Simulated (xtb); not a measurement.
# A workflow on GeSiH4OF (SMILES F[SiH][O][GeH3]), part 2 of 3

xtb 6.7.1 later snapshot. The steps go on from the part before.

## 3. SbH3: a structure relaxation at GFN2-xTB (run 2)

input.inp

```
$chrg 0
$spin 0
$end
```

mol.xyz

```xyz
4
H3Sb
Sb     0.45630    -0.30980    -0.46450
H      0.84390     0.07220     1.15390
H     -1.03910    -0.98440     0.00890
H     -0.26100     1.22190    -0.69830
```

Launch:

```console
$ xtb mol.xyz --input input.inp -o tight > run.log 2> xtb.err
```

The program printed:

```text
* xtb version 6.7.1
   ID    Z sym.   atoms
    1   51 Sb     1
    2    1 H      2-4

           -------------------------------------------------
          |                Calculation Setup                |
           -------------------------------------------------

          program call               : xtb mol.xyz --input input.inp -o tight
          coordinate file            : mol.xyz
          omp threads                :                     1

           -------------------------------------------------
          |                 G F N 2 - x T B                 |
           -------------------------------------------------

      * Hamiltonian:
        H0-scaling (s, p, d)           1.850000    2.230000    2.230000
        zeta-weighting                 0.500000
      * Dispersion:
        s8                             2.700000
        a1                             0.520000
        a2                             5.000000
        s9                             5.000000
      * Repulsion:
        kExp                           1.500000    1.000000
        rExp                           1.000000
      * Coulomb:
        alpha                          2.000000
        third order                    shell-resolved
        anisotropic                    true
        a3                             3.000000
        a5                             4.000000
        cn-shift                       1.200000
        cn-exp                         4.000000
        max-rad                        5.000000

          ...................................................
          :                      SETUP                      :
          :.................................................:
          :  # basis functions                  13          :
          :  # atomic orbitals                  12          :
          :  # shells                            6          :
          :  # electrons                         8          :
          :  max. iterations                   250          :
          :  Hamiltonian                  GFN2-xTB          :
          :  restarted?                      false          :
          :  GBSA solvation                  false          :
          :  PC potential                    false          :
          :  electronic temp.          300.0000000     K    :
          :  accuracy                    1.0000000          :
          :  -> integral cutoff          0.2500000E+02      :
          :  -> integral neglect         0.1000000E-07      :
          :  -> SCF convergence          0.1000000E-05 Eh   :
          :  -> wf. convergence          0.1000000E-03 e    :
          :  Broyden damping             0.4000000          :
          :  net charge                          0          :
          :  unpaired electrons                  0          :
          ...................................................

 iter      E             dE          RMSdq      gap      omega  full diag
   1     -3.6616711 -0.366167E+01  0.868E+00    5.04       0.0  T
   2     -3.7121088 -0.504377E-01  0.431E+00    4.68       1.0  T
   3     -3.7133763 -0.126747E-02  0.251E+00    4.73       1.0  T
[... 4 lines of this table left out ...]
   8     -3.7136062 -0.224400E-09  0.425E-05    4.70    1176.3  T

   *** convergence criteria satisfied after 8 iterations ***

         #    Occupation            Energy/Eh            Energy/eV
      -------------------------------------------------------------
         1        2.0000           -0.7751882             -21.0939
         2        2.0000           -0.4245341             -11.5522
         3        2.0000           -0.4245293             -11.5520
[... 5 lines of this table left out ...]
         9                         -0.0259034              -0.7049
       ...                                ...                  ...
        12                          0.5558189              15.1246
      -------------------------------------------------------------
                  HL-Gap            0.1728266 Eh            4.7029 eV
             Fermi-level           -0.2944036 Eh           -8.0111 eV

 SCC (total)                   0 d,  0 h,  0 min,  0.001 sec
 SCC setup                      ...        0 min,  0.000 sec (  4.199%)
 Dispersion                     ...        0 min,  0.000 sec (  1.466%)
 classical contributions        ...        0 min,  0.000 sec (  0.303%)
 integral evaluation            ...        0 min,  0.000 sec ( 12.316%)
 iterations                     ...        0 min,  0.001 sec ( 64.022%)
 molecular gradient             ...        0 min,  0.000 sec ( 11.264%)
 printout                       ...        0 min,  0.000 sec (  5.602%)

         :::::::::::::::::::::::::::::::::::::::::::::::::::::
         ::                     SUMMARY                     ::
         :::::::::::::::::::::::::::::::::::::::::::::::::::::
         :: total energy              -3.705064460029 Eh    ::
         :: gradient norm              0.008294521793 Eh/a0 ::
         :: HOMO-LUMO gap              4.702850815073 eV    ::
         ::.................................................::
         :: SCC energy                -3.713606176747 Eh    ::
         :: -> isotropic ES            0.007424982531 Eh    ::
         :: -> anisotropic ES          0.001419643859 Eh    ::
         :: -> anisotropic XC          0.000947350436 Eh    ::
         :: -> dispersion             -0.001307880972 Eh    ::
         :: repulsion energy           0.008541716718 Eh    ::
         :: add. restraining           0.000000000000 Eh    ::
         :: total charge               0.000000000000 e     ::
         :::::::::::::::::::::::::::::::::::::::::::::::::::::

[... 19 lines left out ...]
          :   energy convergence         0.1000000E-05 Eh   :
          :   grad. convergence          0.8000000E-03 Eh/α :
[... 25 lines left out ...]
 * total energy  :    -3.7050645 Eh     change       -0.4987122E-12 Eh
[... 16 lines left out ...]
 * total energy  :    -3.7031968 Eh     change        0.1867624E-02 Eh
[... 16 lines left out ...]
 * total energy  :    -3.7057266 Eh     change       -0.2529793E-02 Eh
[... 17 lines left out ...]
 * total energy  :    -3.7057339 Eh     change       -0.7294197E-05 Eh
[... 17 lines left out ...]
 * total energy  :    -3.7057400 Eh     change       -0.6039998E-05 Eh
[... 16 lines left out ...]
 * total energy  :    -3.7057399 Eh     change        0.2745085E-07 Eh
[... 15 lines left out ...]
 * total energy  :    -3.7057400 Eh     change       -0.2183709E-07 Eh
[... 4 lines left out ...]
   *** GEOMETRY OPTIMIZATION CONVERGED AFTER 7 ITERATIONS ***
[... 2 lines left out ...]
 total energy gain   :        -0.0006755 Eh       -0.4239 kcal/mol
[... 15 lines left out ...]
 final structure:
[... 21 lines left out ...]
          |                Final Singlepoint                |
[... 18 lines left out ...]
          :  -> SCF convergence          0.1000000E-05 Eh   :
          :  -> wf. convergence          0.1000000E-03 e    :
[... 5 lines left out ...]
 iter      E             dE          RMSdq      gap      omega  full diag
   1     -3.7161790 -0.371618E+01  0.487E-05    4.84       0.0  T
   2     -3.7161790 -0.173195E-12  0.341E-05    4.84    1467.8  T
   3     -3.7161790 -0.315303E-13  0.138E-05    4.84    3614.1  T

   *** convergence criteria satisfied after 3 iterations ***

         #    Occupation            Energy/Eh            Energy/eV
      -------------------------------------------------------------
         1        2.0000           -0.7730817             -21.0366
         2        2.0000           -0.4237888             -11.5319
         3        2.0000           -0.4237454             -11.5307
[... 5 lines of this table left out ...]
         9                         -0.0261006              -0.7102
       ...                                ...                  ...
        12                          0.5580632              15.1857
      -------------------------------------------------------------
                  HL-Gap            0.1778157 Eh            4.8386 eV
             Fermi-level           -0.2956446 Eh           -8.0449 eV

 SCC (total)                   0 d,  0 h,  0 min,  0.000 sec
 SCC setup                      ...        0 min,  0.000 sec (  6.232%)
 Dispersion                     ...        0 min,  0.000 sec (  1.197%)
 classical contributions        ...        0 min,  0.000 sec (  0.580%)
 integral evaluation            ...        0 min,  0.000 sec ( 26.825%)
 iterations                     ...        0 min,  0.000 sec ( 30.541%)
 molecular gradient             ...        0 min,  0.000 sec ( 26.168%)
 printout                       ...        0 min,  0.000 sec (  6.223%)

         :::::::::::::::::::::::::::::::::::::::::::::::::::::
         ::                     SUMMARY                     ::
         :::::::::::::::::::::::::::::::::::::::::::::::::::::
         :: total energy              -3.705739957553 Eh    ::
         :: gradient norm              0.000093702116 Eh/a0 ::
         :: HOMO-LUMO gap              4.838612062066 eV    ::
         ::.................................................::
         :: SCC energy                -3.716178942624 Eh    ::
         :: -> isotropic ES            0.007186880142 Eh    ::
         :: -> anisotropic ES          0.001428274786 Eh    ::
         :: -> anisotropic XC          0.000641117488 Eh    ::
         :: -> dispersion             -0.001293636940 Eh    ::
         :: repulsion energy           0.010438985071 Eh    ::
         :: add. restraining           0.000000000000 Eh    ::
         :: total charge               0.000000000000 e     ::
         :::::::::::::::::::::::::::::::::::::::::::::::::::::

           -------------------------------------------------
          |                Property Printout                |
           -------------------------------------------------

    * Orbital Energies and Occupations

         #    Occupation            Energy/Eh            Energy/eV
      -------------------------------------------------------------
         1        2.0000           -0.7730817             -21.0366
         2        2.0000           -0.4237888             -11.5319
         3        2.0000           -0.4237454             -11.5307
[... 8 lines of this table left out ...]
        12                          0.5580632              15.1857
      -------------------------------------------------------------
                  HL-Gap            0.1778157 Eh            4.8386 eV
             Fermi-level           -0.2956446 Eh           -8.0449 eV

     #   Z          covCN         q      C6AA      α(0)
     1  51          2.829     0.224   367.851    36.517
     2   1          0.943    -0.075     4.744     3.405
     3   1          0.943    -0.075     4.744     3.405
     4   1          0.943    -0.075     4.745     3.405

 Mol. C6AA /au·bohr⁶  :        657.553297
 Mol. C8AA /au·bohr⁸  :      48887.843782
 Mol. α(0) /au        :         46.732039

Wiberg/Mayer (AO) data.
largest (>0.10) Wiberg bond orders for each atom

 ---------------------------------------------------------------------------
     #   Z sym  total        # sym  WBO       # sym  WBO       # sym  WBO
 ---------------------------------------------------------------------------
     1  51      2.850 --     4      0.950     3      0.950     2      0.950
     2   1      0.994 --     1      0.950
     3   1      0.994 --     1      0.950
     4   1      0.994 --     1      0.950
 ---------------------------------------------------------------------------

Topologies differ in total number of bonds
Writing topology from bond orders to xtbtopo.mol

molecular dipole:
                 x           y           z       tot (Debye)
 q only:        0.266      -0.180      -0.270
   full:        0.299      -0.203      -0.304       1.201
molecular quadrupole (traceless):
                xx          xy          yy          xz          yz          zz
 q only:        0.114      -0.463      -0.253      -0.693       0.471       0.139
  q+dip:        0.162      -0.655      -0.358      -0.981       0.667       0.195
   full:       -0.027       0.109       0.060       0.164      -0.111      -0.033

           -------------------------------------------------
          |                Geometry Summary                 |
           -------------------------------------------------

      molecular mass/u    :      124.7836059
   center of mass at/Å    :        0.4555224      -0.3094223      -0.4635589
  moments of inertia/u·Å² :        0.5602741E+01   0.5702286E+01   0.5704692E+01
rotational constants/cm⁻¹ :        0.3008819E+01   0.2956294E+01   0.2955047E+01

 * 3 selected distances

     #   Z          #   Z                                           value/Å
     1  51          2   1                                         1.6841650 (min)
     1  51          3   1                                         1.6841670
     1  51          4   1                                         1.6842002 (max)

 * 1 distinct bonds (by element types)

   Z      Z             #   av. dist./Å        max./Å        min./Å
   1 H   51 Sb          3     1.6841774     1.6842002     1.6841650

optimized geometry written to: xtbopt.xyz

           -------------------------------------------------
          | TOTAL ENERGY               -3.705739957553 Eh   |
          | GRADIENT NORM               0.000093702116 Eh/α |
          | HOMO-LUMO GAP               4.838612062066 eV   |
           -------------------------------------------------

------------------------------------------------------------------------
------------------------------------------------------------------------
 total:
 * wall-time:     0 d,  0 h,  0 min,  0.010 sec
 *  cpu-time:     0 d,  0 h,  0 min,  0.010 sec
 * ratio c/w:     1.000 speedup
 SCF:
 * wall-time:     0 d,  0 h,  0 min,  0.001 sec
 *  cpu-time:     0 d,  0 h,  0 min,  0.001 sec
 * ratio c/w:     0.999 speedup
 ANC optimizer:
 * wall-time:     0 d,  0 h,  0 min,  0.004 sec
 *  cpu-time:     0 d,  0 h,  0 min,  0.004 sec
 * ratio c/w:     1.000 speedup
```

Standard error:

```text
normal termination of xtb
```

Run time: 0.021 s. Hardware: 1 thread of Arm Neoverse V2, shared host.

Step by step:

| step | energy from the first frame kept (eV) |
| --- | --- |
| 0 | 0.0000 |
| 1 | 0.0508 |
| 2 | -0.0180 |
| 3 | -0.0182 |
| 4 | -0.0184 |
| 5 | -0.0184 |
| 6 | -0.0184 |

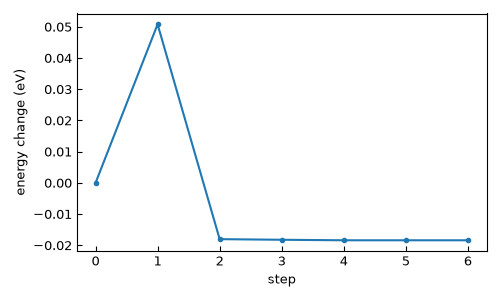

Energy along the run.

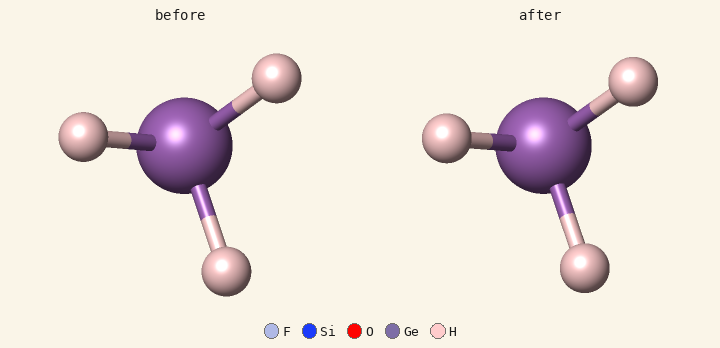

Before and after, at one scale.

After the run. Bond lengths: Sb1–H2 1.684 Å, Sb1–H3 1.684 Å, Sb1–H4 1.684 Å. Angles: H2–Sb1–H3 88.9°, H2–Sb1–H4 88.8°, H3–Sb1–H4 88.8°.

(Continued in part 3 of 3.)
